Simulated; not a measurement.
# armchair GaN nanoribbon (N = 3, H edges): bands by functional and under strain, part 3 of 4

Wanted: the relaxed geometry and the bands of the armchair GaN nanoribbon (N = 3, H edges).

DFT PBE, plane waves, PAW; relaxation of a wire's period (the session's first sound run).

So far, band gap (eV): step 3 (bands of the perfect wire, PBE) 3.64; step 4 (levels at the same atoms, level LDA, cutoff 420 eV, LDA PBE) 3.70; step 5 (another level of theory, level PBEsol, cutoff 420 eV, PBEsol PBE) 3.71; step 6 (levels at the same atoms, level r2SCAN, cutoff 500 eV, r2SCAN PBE) 4.16.

**8. Two-component spinors**

This step: DFT PBE, plane waves, fully relativistic PAW; bands of a perfect wire with spin-orbit coupling.

Spin-orbit coupling mixes the spins and splits bands that cross or touch without it, so it can open or close channels. Fully relativistic datasets take the place of the scalar ones. Against the first PBE run of this kind, the mesh along the wire has 9 points against 15.

Contents of input.yaml:

```yaml
crystal:
  lattice:
    - [12.854, 0.0, 0.0]
    - [0.0, 7.0, 0.0]
    - [0.0, 0.0, 5.594614329]
  atoms:
    - { symbol: Ga, position: [0.373812837, 0.5, 0.00112218] }
    - { symbol: Ga, position: [0.62621297, 0.5, 0.00112218] }
    - { symbol: "N", position: [0.380441044, 0.5, 0.32850313] }
    - { symbol: "N", position: [0.619584764, 0.5, 0.32850313] }
    - { symbol: H, position: [0.311505041, 0.5, 0.418122408] }
    - { symbol: H, position: [0.688520767, 0.5, 0.418122408] }
    - { symbol: Ga, position: [0.500012904, 0.5, 0.509731528] }
    - { symbol: "N", position: [0.500012904, 0.5, 0.840669228] }
    - { symbol: H, position: [0.268342206, 0.5, 0.864439291] }
    - { symbol: H, position: [0.731683602, 0.5, 0.864439291] }
kpoints:
  mp_grid: { grid: [1, 1, 9] }
  band_path: { path: ["Γ", Z], npoints: 50 }
scf:
  occupations: { method: fermi_dirac, width: 0.05 }
hamiltonian:
  xc: pbe
  pseudopotentials: { kind: paw_fr }
magnetization:
  noncollinear: true
  spin_orbit: true
```

On the command line:

```sh
$ dft run input.yaml --threads 4 --pin off --max-ram 16384MiB --backend cpu --events-out ev --progress --plain --runs-dir out
```

Numbers of over 12 decimals in the logs are rounded to 6 here.

The program printed:

```text
[...]
non-collinear run that drives no moment, with spin-orbit: no starting moment large enough to seed its density (crystal.atoms[].spin), no starting occupations that ask for one, no magnetisation constraint and no magnetic field, so the semilocal B_xc is pinned to zero
Crystal: 10 atoms, lattice volume = 503.392 Å³
Basis set: ecut = 420 eV, 9851 PW (Γ)
Bands: 78, of which v1, the nominal top of the filled ones, is band 58 counted from 1 (57 counted from 0)
Symmetry: 4 space group operations + 4 with time reversal
[...]
k-points: 5 of 9 (time reversal used)
Projection manifold: j_resolved (fully-relativistic pseudo-atomic orbitals)
[...]
SCF iter   1: F=—  HF=-12575.113788 eV  |F-HF|=—  |Δ(HF+E_count)|=         —  Δρ=7.23e-2  dr2=3.41e1  dr2_m=0.00e0 (ungated)  ethr=3.10e-3  |M|=0.00e0 ∫|m|=0.00e0 μB  |m|>n=0.0e0 m-floor=0.0e0 τ_xc=0.0e0  β_m=0.30  ⟨swp⟩=7.0  Hψ=2090  notcnv=0  defer=30
[...]
spin=Noncollinear: Resta preconditioning applied to the charge; magnetization (m_x, m_y, m_z) channels mix plain (no charge-response kernel on spin).
SCF iter   2: F=—  HF=-12566.183416 eV  |F-HF|=—  |Δ(HF+E_count)|=    8.93e0  Δρ=2.56e-2  dr2=3.40e0  dr2_m=0.00e0 (ungated)  ethr=3.10e-3  |M|=0.00e0 ∫|m|=0.00e0 μB  |m|>n=0.0e0 m-floor=0.0e0 τ_xc=0.0e0  β_m=0.35  ⟨swp⟩=3.4  Hψ=914  notcnv=0  defer=70
[...]
SCF iter  10: F=-12565.213661 eV  HF=-12565.213661 eV  |F-HF|=2.16e-8  |Δ(HF+E_count)|=   2.96e-7  Δρ=2.85e-6  dr2=2.72e-8  dr2_m=0.00e0 (ungated)  ethr=1.72e-10  |M|=0.00e0 ∫|m|=0.00e0 μB  |m|>n=0.0e0 m-floor=0.0e0 τ_xc=0.0e0  ⟨swp⟩=16.2  Hψ=2370  notcnv=0
SCF 1 converged in 10 iterations: F = -12565.213661 eV  dr2 = 2.72e-8
[...]
SCF converged after 10 iterations
Magnetization: |M| = 0.0000 μB,  M = (+0.0000, +0.0000, +0.0000) μB
Absolute magnetization: 0.0000 μB (∫|m|)
  site 0: m = (+0.0000, +0.0000, +0.0000) μB, |m| = 0.0000 μB  (R = 0.64 Å)
  site 1: m = (+0.0000, +0.0000, +0.0000) μB, |m| = 0.0000 μB  (R = 0.64 Å)
  site 2: m = (+0.0000, +0.0000, +0.0000) μB, |m| = 0.0000 μB  (R = 0.42 Å)
  site 3: m = (+0.0000, +0.0000, +0.0000) μB, |m| = 0.0000 μB  (R = 0.42 Å)
  site 4: m = (+0.0000, +0.0000, +0.0000) μB, |m| = 0.0000 μB  (R = 0.42 Å)
  site 5: m = (+0.0000, +0.0000, +0.0000) μB, |m| = 0.0000 μB  (R = 0.42 Å)
  site 6: m = (+0.0000, +0.0000, +0.0000) μB, |m| = 0.0000 μB  (R = 0.76 Å)
  site 7: m = (+0.0000, +0.0000, +0.0000) μB, |m| = 0.0000 μB  (R = 0.76 Å)
  site 8: m = (+0.0000, +0.0000, +0.0000) μB, |m| = 0.0000 μB  (R = 0.64 Å)
  site 9: m = (+0.0000, +0.0000, +0.0000) μB, |m| = 0.0000 μB  (R = 0.64 Å)
Free energy (F): -12565.213661 eV
[...]
Internal energy: -12565.213661 eV  (E = F + TS)
E sigma→0 (E₀):  -12565.213661 eV
Fermi energy:    -1.508701 eV
[...]
--- Band table (eV; the first three rows and the last of 5) ---
  k-point 0: bands = [... 54 lower, -3.6849, -3.6849, -3.3132, -3.3132, 0.3223, 0.3223, 1.2753, 1.2753, ... 16 higher]
  k-point 1: bands = [... 54 lower, -3.6769, -3.6769, -3.3875, -3.3875, 0.3441, 0.3441, 1.2382, 1.2382, ... 16 higher]
  k-point 2: bands = [... 54 lower, -3.6563, -3.6563, -3.5903, -3.5903, 0.4356, 0.4356, 1.1453, 1.1453, ... 16 higher]
  k-point 4: bands = [... 54 lower, -4.1841, -4.1841, -3.6165, -3.6165, 0.9404, 0.9404, 0.9780, 0.9780, ... 16 higher]
```

The job ended after 75 s (4 threads of Intel Xeon Platinum 8488C (Sapphire Rapids), shared host; peak memory 3.2 GiB).

This step gave:

```yaml
band_gap: 3.636 eV
```

The electronic bands at the labelled points (eV, zero at the Fermi level):

```csv
point,band 55,band 56,band 57,band 58,band 59,band 60,band 61,band 62
Γ,-2.18,-2.18,-1.80,-1.80,1.83,1.83,2.78,2.78
Z,-2.79,-2.79,-2.11,-2.11,2.47,2.47,2.54,2.54
```

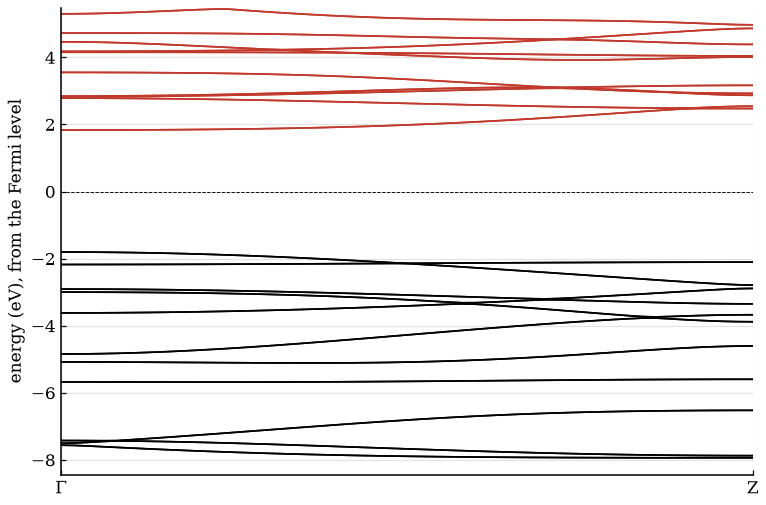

Electronic bands along the path; lines of filled and empty bands in two colours.

The gap is 3.64 eV, against 3.64 eV under PBE at the relaxed period, with no moment.

**9. At a strained period, period over the relaxed period 0.94, k-mesh 1×1×12**

This step: DFT PBE, plane waves, PAW; relaxation at a fixed period.

The period is set to 0.94 times the relaxed one and the atoms relax within it: strain changes bond lengths and angles, which shifts the bands against each other. Against the first PBE run of this kind, the mesh along the wire has 12 points against 15.

The cell differs from the one that the last finished run ended in (c 5.595 → 5.259 Å).

Changes to input.yaml since step 8:

```diff
@@ -4,3 +4,3 @@
     - [0.0, 7.0, 0.0]
-    - [0.0, 0.0, 5.594614329]
+    - [0.0, 0.0, 5.2589374693]
   atoms:
@@ -17,3 +17,3 @@
 kpoints:
-  mp_grid: { grid: [1, 1, 9] }
+  mp_grid: { grid: [1, 1, 12] }
   band_path: { path: ["Γ", Z], npoints: 50 }
@@ -23,5 +23,6 @@
   xc: pbe
-  pseudopotentials: { kind: paw_fr }
-magnetization:
-  noncollinear: true
-  spin_orbit: true
+relax:
+  max_steps: 40
+  f_tol: 0.02
+output:
+  stress: true
```

The program printed:

```text
Warning: output.stress: scf.convergence.dr2_threshold = 1e-7 eV (the SCF's general default) is looser than the 1e-9 eV advised for a printed stress (1e-10 eV for each atom of the cell: 10). What an SCF threshold leaves in a stress goes as its square root, and in the free energy as the threshold itself, and one threshold admits the most on a small cell: [figures from the program's tests cut] Every solve of this run an [...]
[...]
Crystal: 10 atoms, lattice volume = 473.189 Å³
Basis set: ecut = 420 eV, 9241 PW (Γ), exchange–correlation on 180×96×72 points (8 copies of the dense FFT grid, shifted against one another)
Bands: 39, of which v1, the nominal top of the filled ones, is band 29 counted from 1 (28 counted from 0)
Symmetry: 4 space group operations
[...]
k-points: 7 of 12 (time reversal used)
[...]
SCF iter   1: F=—  HF=-12564.365404 eV  |F-HF|=—  |Δ(HF+E_count)|=         —  Δρ=1.75e-3  dr2=1.13e-2  ethr=1.77e-3  ⟨swp⟩=8.6  Hψ=1435  notcnv=0  defer=2
[...]
SCF iter   6: F=-12564.379564 eV  HF=-12564.379564 eV  |F-HF|=5.66e-8  |Δ(HF+E_count)|=   1.76e-6  Δρ=1.39e-5  dr2=8.19e-7  ethr=1.69e-8  ⟨swp⟩=3.0  Hψ=970  notcnv=0
SCF 1 converged in 6 iterations: F = -12564.379564 eV  dr2 = 8.19e-7
[...]
relax step   1: F+E_penalty+E_count = -12564.37956432 eV  Δ(F+E_penalty+E_count) = +0.000e0 eV  max|allowed force component| = 2.222e0 eV/Å  Δτ_max = 0.0000 Å  (6 SCF iters, dr2 threshold 1.00e-5 eV, accepted)
[...]
SCF iter   5: F=-12564.663132 eV  HF=-12564.663181 eV  |F-HF|=4.90e-5  |Δ(HF+E_count)|=   3.59e-5  Δρ=9.85e-5  dr2=5.05e-5  ethr=1.72e-7  ⟨swp⟩=3.0  Hψ=1017  notcnv=0
SCF 2 converged in 5 iterations: F = -12564.663132 eV  dr2 = 5.05e-5
relax step   2: F+E_penalty+E_count = -12564.66313199 eV  Δ(F+E_penalty+E_count) = -2.836e-1 eV  max|allowed force component| = 1.094e0 eV/Å  Δτ_max = 0.0826 Å  (5 SCF iters, dr2 threshold 1.00e-4 eV, accepted)
SCF iter   1: F=—  HF=-12564.790873 eV  |F-HF|=—  |Δ(HF+E_count)|=         —  Δρ=5.12e-3  dr2=8.11e-2  ethr=1.64e-3  ⟨swp⟩=4.0  Hψ=756  notcnv=0  defer=23
[...]
SCF iter   6: F=-12564.771300 eV  HF=-12564.771303 eV  |F-HF|=2.75e-6  |Δ(HF+E_count)|=   1.31e-5  Δρ=3.20e-5  dr2=4.85e-6  ethr=1.29e-7  ⟨swp⟩=5.0  Hψ=921  notcnv=0
SCF 3 converged in 6 iterations: F = -12564.771300 eV  dr2 = 4.85e-6
relax step   3: F+E_penalty+E_count = -12564.77130025 eV  Δ(F+E_penalty+E_count) = -1.082e-1 eV  max|allowed force component| = 1.986e-1 eV/Å  Δτ_max = 0.0723 Å  (6 SCF iters, dr2 threshold 7.48e-5 eV, accepted)
[...]
relax step   4: F+E_penalty+E_count = -12564.77494320 eV  Δ(F+E_penalty+E_count) = -3.643e-3 eV  max|allowed force component| = 1.796e-1 eV/Å  Δτ_max = 0.0217 Å  (5 SCF iters, dr2 threshold 2.47e-6 eV, accepted)
[...]
relax step   5: F+E_penalty+E_count = -12564.77647643 eV  Δ(F+E_penalty+E_count) = -1.533e-3 eV  max|allowed force component| = 2.037e-2 eV/Å  Δτ_max = 0.0130 Å  (5 SCF iters, dr2 threshold 2.02e-6 eV, accepted)
SCF iter   1: F=—  HF=-12564.776533 eV  |F-HF|=—  |Δ(HF+E_count)|=         —  Δρ=7.75e-5  dr2=2.35e-5  ethr=3.11e-7  ⟨swp⟩=2.0  Hψ=588  notcnv=0  defer=23
[...]
SCF iter   4: F=-12564.776498 eV  HF=-12564.776498 eV  |F-HF|=5.56e-9  |Δ(HF+E_count)|=   2.21e-7  Δρ=4.12e-6  dr2=3.52e-8  ethr=1.72e-10  ⟨swp⟩=3.4  Hψ=1040  notcnv=0
SCF 6 converged in 4 iterations: F = -12564.776498 eV  dr2 = 3.52e-8
relax step   6: F+E_penalty+E_count = -12564.77649801 eV  Δ(F+E_penalty+E_count) = -2.158e-5 eV  max|allowed force component| = 2.808e-3 eV/Å  Δτ_max = 0.0015 Å  (4 SCF iters, accepted)
[...]
the band table was solved once a step of the walk had ended and its energy, with any forces and stress, was formed, with the checks that follow a solve (1449 applications of the Hamiltonian). They found nothing against the state; the energy, forces and stress were not computed again (output.eigenvalues in the input reference)
[...]
SCF converged after 4 iterations
Free energy (F): -12564.776498 eV
[...]
Internal energy: -12564.776498 eV  (E = F + TS)
E sigma→0 (E₀):  -12564.776498 eV
Fermi energy:    -1.234833 eV
[...]
--- Forces (eV/Å), atoms counted from 1 ---
  atom   1  Ga     0.00240355    -0.00000000     0.00100531
  atom   2  Ga    -0.00240355     0.00000000     0.00100531
  atom   3  N     -0.00280790     0.00000000    -0.00142776
  atom   4  N      0.00280790    -0.00000000    -0.00142776
  atom   5  H     -0.00066769     0.00000000    -0.00034490
  atom   6  H      0.00066769    -0.00000000    -0.00034490
  atom   7  Ga    -0.00000000    -0.00000000     0.00037989
  atom   8  N      0.00000000    -0.00000000     0.00070125
  atom   9  H      0.00033676    -0.00000000     0.00022885
  atom  10  H     -0.00033676     0.00000000     0.00022885
  max |Σ_I F_I| component: 4.16e-6 eV/Å
--- Stress (GPa, compression-positive) ---
        0.003289      -0.000000       0.000000
       -0.000000       0.139846       0.000000
        0.000000       0.000000       2.107110
  P = ⅓ Tr σ = 0.7501 GPa (7.501 kbar)
--- Band table (eV; the first three rows and the last of 7) ---
  k-point 0: bands = [... 25 lower, -4.3711, -4.1732, -3.6314, -3.0492, 0.6142, 1.3735, 1.4604, 1.6699, ... 6 higher]
  k-point 1: bands = [... 25 lower, -4.4033, -4.1625, -3.6238, -3.0935, 0.6221, 1.4057, 1.4296, 1.6736, ... 6 higher]
  k-point 2: bands = [... 25 lower, -4.4914, -4.1600, -3.6027, -3.2205, 0.6545, 1.3462, 1.4971, 1.6887, ... 6 higher]
  k-point 6: bands = [... 25 lower, -4.7542, -4.2312, -4.1245, -3.5116, 1.0131, 1.2632, 1.6370, 1.7531, ... 6 higher]
--- Relaxed structure (6 steps of the walk, 6 accepted, 0 SCFs on fresh bases) ---
  F+E_penalty+E_count = -12564.77649801 eV   max|allowed force component| = 2.808e-3 eV/Å
  atoms:
    - { symbol: Ga, position: [0.368874, 0.500000, -0.00769904] }
    - { symbol: Ga, position: [0.631152, 0.500000, -0.00769904] }
    - { symbol: N, position: [0.374925, 0.500000, 0.336597] }
    - { symbol: N, position: [0.625101, 0.500000, 0.336597] }
    - { symbol: H, position: [0.309512, 0.500000, 0.445181] }
    - { symbol: H, position: [0.690514, 0.500000, 0.445181] }
    - { symbol: Ga, position: [0.5000129039, 0.500000, 0.502204] }
    - { symbol: N, position: [0.5000129039, 0.500000, 0.850012] }
    - { symbol: H, position: [0.266208, 0.500000, 0.837201] }
    - { symbol: H, position: [0.733818, 0.500000, 0.837201] }
```

It took 22 s on 4 threads; peak memory 1.1 GiB; 74 s of CPU time.

Relaxation path:

```csv
step,energy less that of the first step (eV),largest force component (eV/Å)
1,0.0000,2.2224
2,-0.2836,1.0940
3,-0.3917,0.1986
4,-0.3954,0.1796
5,-0.3969,0.0204
6,-0.3969,0.0028
```

Forces are held to the 4 operations that the run works with; a distortion that breaks them can't arise in this run.

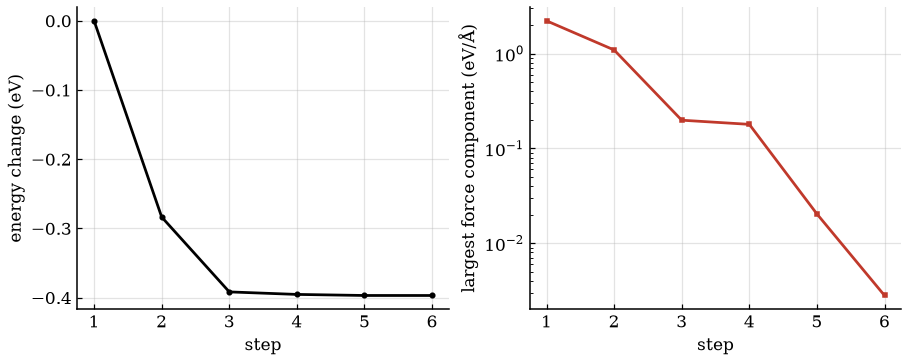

Energy and largest force along the relaxation.

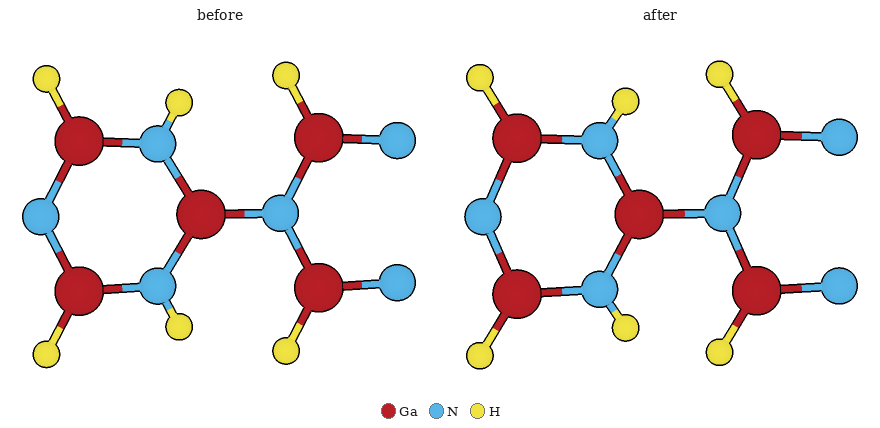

Before and after, at one scale.

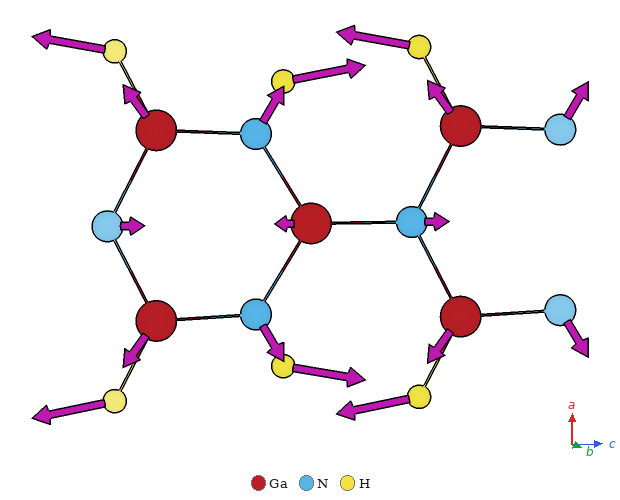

Displacements in the relaxation, exaggerated; the longest in the cell stands for 0.15 Å. Some periodic images of atoms are drawn too.

The atoms that moved most (Å):

```csv
atom,dx,dy,dz,length
H9,-0.027,0.000,-0.143,0.146
H10,0.027,0.000,-0.143,0.146
H5,-0.026,0.000,0.142,0.145
H6,0.026,0.000,0.142,0.145
N3,-0.071,0.000,0.043,0.083
N4,0.071,0.000,0.043,0.083
Ga2,0.063,0.000,-0.046,0.079
Ga1,-0.063,0.000,-0.046,0.079
```

The relaxed structure:

```xyz
10
Lattice="12.8540 0.0000 0.0000 0.0000 7.0000 0.0000 0.0000 0.0000 5.2589" Properties=species:S:1:pos:R:3
Ga    4.7415    3.5000   -0.0405
Ga    8.1128    3.5000   -0.0405
N     4.8193    3.5000    1.7701
N     8.0350    3.5000    1.7701
H     3.9785    3.5000    2.3412
H     8.8759    3.5000    2.3412
Ga    6.4272    3.5000    2.6411
N     6.4272    3.5000    4.4702
H     3.4218    3.5000    4.4028
H     9.4325    3.5000    4.4028
```

This step gave:

```yaml
band_gap: 3.663 eV
```

Electronic bands along the path, in eV, zero at the Fermi level:

```csv
point,band 26,band 27,band 28,band 29,band 30,band 31,band 32,band 33
Γ,-3.14,-2.94,-2.40,-1.81,1.85,2.61,2.70,2.90
Z,-3.52,-3.00,-2.89,-2.28,2.25,2.50,2.87,2.99
```

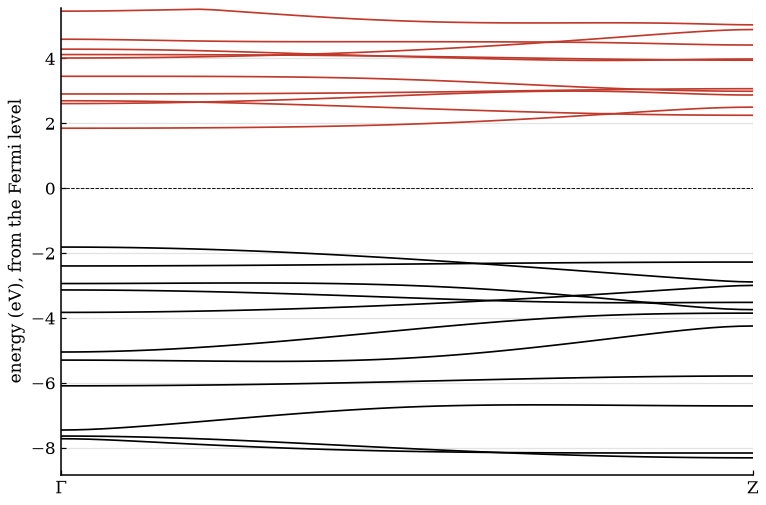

Electronic bands along the path; lines of filled and empty bands in two colours.

The gap is 3.66 eV, against 3.64 eV under PBE at the relaxed period.

**10. Strain along the wire, period over the relaxed period 1.03, k-mesh 1×1×11**

The period is set to 1.03 times the relaxed one and the atoms relax within it: strain changes bond lengths and angles, which shifts the bands against each other. Against the first PBE run of this kind, the mesh along the wire has 11 points against 15.

The cell differs from the one that the last finished run ended in (c 5.259 → 5.762 Å).

Changes to input.yaml since step 9:

```diff
@@ -4,3 +4,3 @@
     - [0.0, 7.0, 0.0]
-    - [0.0, 0.0, 5.2589374693]
+    - [0.0, 0.0, 5.7624527589]
   atoms:
@@ -17,3 +17,3 @@
 kpoints:
-  mp_grid: { grid: [1, 1, 12] }
+  mp_grid: { grid: [1, 1, 11] }
   band_path: { path: ["Γ", Z], npoints: 50 }
```

The program printed:

```text
[...]
Crystal: 10 atoms, lattice volume = 518.494 Å³
Basis set: ecut = 420 eV, 10147 PW (Γ), exchange–correlation on 180×96×80 points (8 copies of the dense FFT grid, shifted against one another)
Bands: 39, of which v1, the nominal top of the filled ones, is band 29 counted from 1 (28 counted from 0)
Symmetry: 4 space group operations
[...]
- { symbol: N, position: [0.383186, 0.500000, 0.324350] }
    - { symbol: N, position: [0.616840, 0.500000, 0.324350] }
    - { symbol: H, position: [0.312725, 0.500000, 0.405316] }
    - { symbol: H, position: [0.687301, 0.500000, 0.405316] }
    - { symbol: Ga, position: [0.5000129039, 0.500000, 0.511858] }
    - { symbol: N, position: [0.5000129039, 0.500000, 0.836227] }
    - { symbol: H, position: [0.268898, 0.500000, 0.879185] }
    - { symbol: H, position: [0.731128, 0.500000, 0.879185] }
[key lines of the parts left out:]
SCF converged after 5 iterations
Free energy (F): -12564.924865 eV
Fermi energy:    -1.657155 eV
P = ⅓ Tr σ = -0.2792 GPa (-2.792 kbar)
```

Elapsed: 14 s, on 4 threads; peak memory 1.2 GiB.

Step by step:

```csv
step,energy less that of the first step (eV),largest force component (eV/Å)
1,0.0000,0.6119
2,-0.0528,0.3154
3,-0.0688,0.0337
4,-0.0690,0.0098
```

Forces are held to the 4 operations that the run works with; a distortion that breaks them can't arise in this run.

The atoms that moved most (Å):

```csv
atom,dx,dy,dz,length
H10,-0.007,0.000,0.085,0.085
H9,0.007,0.000,0.085,0.085
H6,-0.016,0.000,-0.074,0.075
H5,0.016,0.000,-0.074,0.075
N4,-0.035,0.000,-0.024,0.043
N3,0.035,0.000,-0.024,0.043
Ga1,0.032,0.000,0.019,0.038
Ga2,-0.032,0.000,0.019,0.038
```

Numbers from this step:

```yaml
band_gap: 3.562 eV
```

The electronic bands at the labelled points (eV, zero at the Fermi level):

```csv
point,band 26,band 27,band 28,band 29,band 30,band 31,band 32,band 33
Γ,-3.02,-2.77,-2.04,-1.77,1.79,2.80,2.86,2.95
Z,-3.19,-2.82,-2.70,-1.99,2.55,2.60,2.88,2.93
```

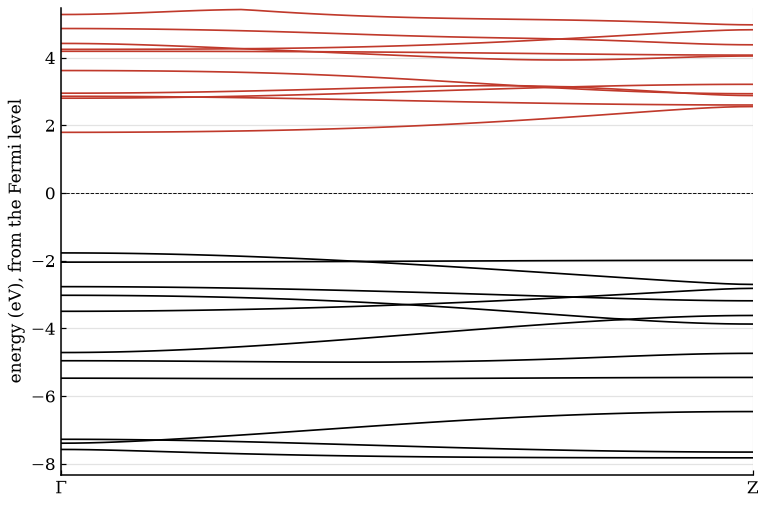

Electronic bands along the path; lines of filled and empty bands in two colours.

The gap is 3.56 eV, against 3.64 eV under PBE at the relaxed period.

(Part 3 of 4 ends here.)

[Logs are printed without paths, hosts, clocks, repeated set-up lines and the standing remarks that a program may print on its own settings, such as how far it seeks lower states.]

[Hosts, paths, dates, database ids (printed as entryN), source tags and the programs' standing remarks are cut or masked in the printed files.]
